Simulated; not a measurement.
# Run report: ZnO, single-point calculation

- system: ZnO (I4cm, 8 atoms in the cell)
- method: DFT, PBE, plane waves, PAW, no spin polarisation

The structure was made by a generator, so it may or may not be a known phase.

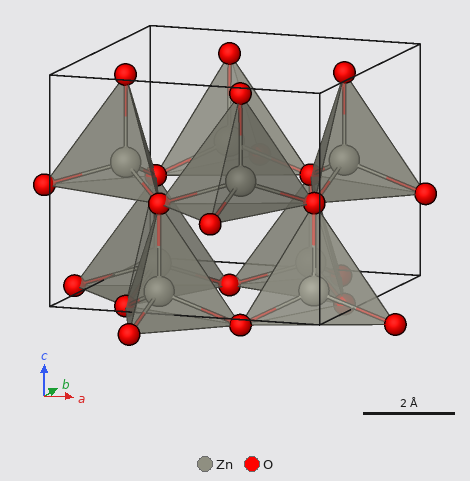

The structure as given in the input (polyhedral view of the cell 2 times as large as that of the calculation, set on its symmetry axes, seen slightly off an axis; polyhedra are completed across the faces of the cell).

**The input**
```yaml
crystal:
  lattice:
    - [-3.1653452374, 3.1653452374, 2.5890686172]
    - [3.1653452374, -3.1653452374, 2.5890686172]
    - [3.1653452374, 3.1653452374, -2.5890686172]
  atoms:
    - { symbol: Zn, position: [0.4098650953, 0.9098650953, 0.1977538539] }
    - { symbol: Zn, position: [0.7121112414, 0.2121112414, 0.8022461461] }
    - { symbol: Zn, position: [0.9098650953, 0.7121112414, 0.5] }
    - { symbol: Zn, position: [0.2121112414, 0.4098650953, 0.5] }
    - { symbol: O, position: [0.2890481208, 0.0897375426, 0.5] }
    - { symbol: O, position: [0.5897375426, 0.7890481208, 0.5] }
    - { symbol: O, position: [0.7890481208, 0.2890481208, 0.1993105782] }
    - { symbol: O, position: [0.0897375426, 0.5897375426, 0.8006894218] }
basis:
  ecutwfc: 420
kpoints:
  mp_grid: { grid: [4, 4, 4] }
hamiltonian:
  xc: pbe
scf:
  occupations: { method: gaussian, width: 0.02 }
  n_extra_bands: 1
output:
  forces: true
  eigenvalues: true
  stress: true
```

Machine: 4 threads of Arm Neoverse V2, 24 GiB of memory available, shared host.

Launched with:
```bash
dft run input.yaml --threads 4 --pin off --max-ram 8192MiB --backend cpu --events-out ev --progress --plain --runs-dir out
```

**Output**
```
scf.n_extra_bands = 1 over 36 filled bands (N_el = 72.0): the run solves 37 bands
Engine: dft, aarch64-unknown-linux-gnu
Pseudopotentials: kind: paw
Pseudopotential: Zn, paw, valence charge 12, recommended cutoff 420 eV (normal), Zn.paw
Pseudopotential: O, paw, valence charge 6, recommended cutoff 420 eV (normal), O.paw
Functional definition: PBE
  parameter kappa = 0.804
  parameter beta = 0.06672455060314922
  exchange = pbe_x(kappa = kappa, mu = beta*pi^2/3)
  correlation = pbe_c(beta = beta)
Crystal: 8 atoms, lattice volume = 103.764 Å³
Basis set: ecut = 420 eV, 2049 PW (Γ), exchange–correlation on 72×72×72 points (8 copies of the dense FFT grid, shifted against one another)
Bands: 37, of which v1, the nominal top of the filled ones, is band 36 counted from 1 (35 counted from 0)
Symmetry: 8 space group operations
Space group: I4cm (ITA 108), of the structure as read, at distance tolerance 4.7e-5 Å
k-points: 13 of 64 (time reversal used)
Non-local potential: Zn, projectors of the file, l = 0: 2, l = 1: 2, l = 2: 3, l = 3: 1
Non-local potential: O, projectors of the file, l = 0: 2, l = 1: 2, l = 2: 1
PAW form: soft (Blöchl's): semilocal exchange-correlation on the pseudo side does not see the compensation charge
PAW one-centre angular grid: Zn, 590 points (default); XC on 64 Gauss nodes
PAW one-centre angular grid: O, 110 points (default); XC on 64 Gauss nodes
Initial density: superposition of atomic densities (neutral atoms: chi_scale 0, normalization atom), corrected by the library's trained network
Initial wavefunctions: pseudopotential atomic-orbital guess
Functional: x = pbe(κ = 0.804, μ = 0.2195149727645171), c = pbe(β = 0.06672455060314922)
SCF iter   1: F=—  HF=-15546.653844 eV  |F-HF|=—  |Δ(HF+E_count)|=         —  Δρ=1.67e-3  dr2=1.50e-3  ethr=1.77e-3  ⟨swp⟩=6.5  Hψ=2071  notcnv=0
preconditioner: auto → Resta (q_TF=auto, 2.567 Å⁻¹)  ε∞=12.3  [insulator: Δε(μ)=1.022 eV  Ē_g=9.185 eV  σ=0.020 eV  W_gap=1.00  n_scr=34 (ndim 8)  ℏωp=30.9 eV  f_vac=0.149  D(μ)=0.00/eV (n_scr^D=0)  ε∞_Penn≈12.3]
SCF iter   2: F=—  HF=-15546.654344 eV  |F-HF|=—  |Δ(HF+E_count)|=   4.99e-4  Δρ=7.88e-4  dr2=3.84e-4  ethr=2.08e-6  ⟨swp⟩=2.3  Hψ=1076  notcnv=0
SCF iter   3: F=—  HF=-15546.654569 eV  |F-HF|=—  |Δ(HF+E_count)|=   2.26e-4  Δρ=4.13e-4  dr2=1.18e-4  ethr=5.34e-7  ⟨swp⟩=2.0  Hψ=928  notcnv=0
SCF iter   4: F=—  HF=-15546.654544 eV  |F-HF|=—  |Δ(HF+E_count)|=   2.58e-5  Δρ=1.08e-4  dr2=1.26e-5  ethr=1.64e-7  ⟨swp⟩=2.0  Hψ=897  notcnv=0
SCF iter   5: F=—  HF=-15546.654566 eV  |F-HF|=—  |Δ(HF+E_count)|=   2.27e-5  Δρ=7.77e-5  dr2=5.64e-6  ethr=1.75e-8  ⟨swp⟩=2.0  Hψ=949  notcnv=0
SCF iter   6: F=—  HF=-15546.654565 eV  |F-HF|=—  |Δ(HF+E_count)|=   1.06e-6  Δρ=2.37e-5  dr2=8.15e-7  ethr=7.83e-9  ⟨swp⟩=2.0  Hψ=944  notcnv=0
SCF iter   7: F=—  HF=-15546.654565 eV  |F-HF|=—  |Δ(HF+E_count)|=   1.16e-8  Δρ=8.65e-6  dr2=1.70e-7  ethr=1.13e-9  ⟨swp⟩=2.7  Hψ=943  notcnv=0
SCF iter   8: F=-15546.654565 eV  HF=-15546.654565 eV  |F-HF|=2.50e-8  |Δ(HF+E_count)|=   6.86e-8  Δρ=3.33e-6  dr2=2.26e-8  ethr=1.39e-10  ⟨swp⟩=4.1  Hψ=1920  notcnv=0
SCF 1 converged in 8 iterations: F = -15546.654565 eV  dr2 = 2.26e-8
  greatest PAW one-centre occupation: 0.988 electrons in one spin orbital (limit 2), on the Zn atom at site 1 (counted from 0), in its partial waves of l = 2
```

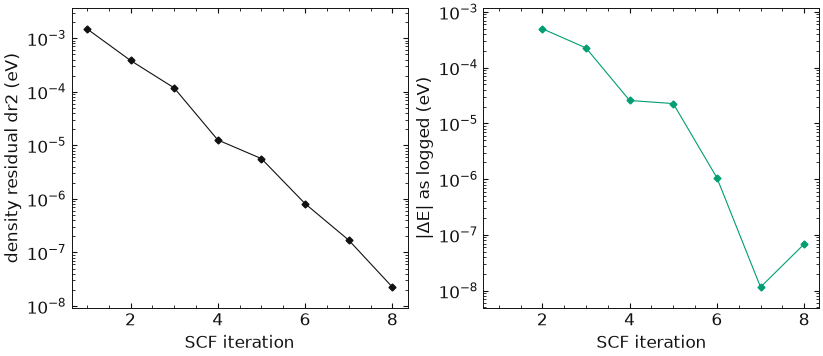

Convergence of the self-consistent field: density residual dr2 and size of the energy change against the SCF iteration. The residual falls at every step.

```
SCF converged after 8 iterations
Free energy (F): -15546.654565 eV
Harris-Foulkes:  -15546.654565 eV  (|F-HF|=2.50e-8)
Internal energy: -15546.654565 eV  (E = F + TS)
E sigma→0 (E₀):  -15546.654565 eV
Fermi energy:    6.741708 eV
--- Per-component energies (eV) ---
  E_band       = 55.691241
  E_kinetic    = 1226.489667
  E_local      = -9078.038560  (includes V_loc(G=0)·N_el)
  E_nonlocal   = 2670.209594
  E_hartree    = 3787.349225
  E_xc         = -841.029755
  E_vxc        = -581.152721  (∫ρ·V_xc dr)
  E_paw        = -7959.877545  (= ΣΔE_a)
  E_vpaw       = -1756.531182  (= ΣTr[D̂ρ^β])
  E_aug_tail   = 0.008195  (compensation charges beyond the density's cutoff)
  E_ewald      = -5351.765386
  E_smearing   = -0.000000  (= −TS)
  E_closure    = -0.000000  (closes the sum)
  Σ components = -15546.654565   (vs F -15546.654565, Δ=0.00e0)
--- Forces (eV/Å), atoms counted from 1 ---
  atom   1  Zn     0.00282098     0.00282098    -0.00499411
  atom   2  Zn    -0.00282098    -0.00282098    -0.00499411
  atom   3  Zn    -0.00282098     0.00282098    -0.00499411
  atom   4  Zn     0.00282098    -0.00282098    -0.00499411
  atom   5  O     -0.00224072     0.00224072     0.00500183
  atom   6  O      0.00224072    -0.00224072     0.00500183
  atom   7  O      0.00224072     0.00224072     0.00500183
  atom   8  O     -0.00224072    -0.00224072     0.00500183
  max |Σ_I F_I| component: 3.09e-5 eV/Å
--- Stress (GPa, compression-positive) ---
        8.073897       0.000000      -0.000000
        0.000000       8.073897      -0.000000
       -0.000000      -0.000000       8.101920
  P = ⅓ Tr σ = 8.0832 GPa (80.832 kbar)
--- Band table (eV; the first three rows and the last of 13) ---
  k-point 0: bands = ["-11.9844", "-11.1519", "-10.8930", "-10.8930", "-0.2951", "0.3854", "0.4430", "0.4430", "0.7380", "0.8517", "0.9351", "1.0468", "1.0468", "1.2373", "1.4655", "1.5088", "1.5088", "1.5426", "1.6942", "1.6942", "1.7991", "1.8023", "2.1094", "2.1094", "2.3503", "2.5027", "2.5027", "2.6919", "3.4124", "3.4124", "3.7164", "4.6612", "5.1057", "6.1421", "6.1421", "6.2293", "7.2541"]
  k-point 1: bands = ["-11.8694", "-11.1797", "-10.9938", "-10.8939", "-0.2315", "0.1549", "0.4635", "0.5240", "0.6051", "0.7507", "0.8425", "1.0855", "1.1375", "1.1403", "1.1846", "1.4647", "1.4819", "1.6044", "1.6335", "1.7565", "1.7732", "1.8117", "2.0585", "2.2873", "2.3360", "2.4001", "2.6161", "2.9631", "3.5026", "3.8696", "4.2321", "4.7379", "4.9887", "5.2400", "6.0297", "6.0495", "8.4622"]
  k-point 2: bands = ["-11.7145", "-11.1846", "-11.1578", "-10.8949", "-0.3834", "0.0811", "0.4791", "0.5736", "0.7549", "0.7632", "0.7886", "0.8219", "1.1270", "1.1421", "1.1520", "1.5166", "1.5770", "1.5867", "1.6364", "1.7198", "1.8243", "1.8281", "1.9294", "2.1811", "2.1994", "2.3847", "2.6514", "3.6501", "3.7339", "3.9557", "4.1058", "4.5462", "5.2596", "5.3863", "5.6629", "5.8144", "10.0062"]
  k-point 12: bands = ["-11.3685", "-11.2386", "-11.1777", "-11.1777", "-0.6251", "0.0029", "0.4252", "0.6198", "0.6198", "0.7667", "0.8665", "0.8665", "0.9995", "1.1506", "1.1506", "1.4967", "1.5429", "1.6462", "1.6650", "1.7570", "1.7623", "1.7623", "1.9559", "1.9559", "2.2460", "2.4172", "3.2334", "3.3230", "3.3230", "4.3772", "4.6082", "5.0486", "5.0486", "5.3756", "5.3756", "5.9232", "11.6943"]
```

**Results in brief**

| quantity | value |
| --- | --- |
| outcome | converged |
| space group (tolerance 0.01 Å) | I4cm (108) |
| electrons treated | 72 |
| free energy | −15546.6546 eV |
| Fermi energy | 6.742 eV |
| gap on the k-point mesh | 1.02 eV |
| pressure | 8.08 GPa |
| largest force (length of the vector) | 0.006 eV/Å |
| wall time | 1.3 s (CPU time 4.7 s) |
| peak memory | 0.37 GiB |

**Remarks**

Settings chosen away from the usual ones: kpoints.mp_grid.grid set to [4, 4, 4] (from [8, 8, 8]); scf.n_extra_bands set to 1. These settings are looser than, or depart from, a standard set-up, so the numbers are not reference values for this system.
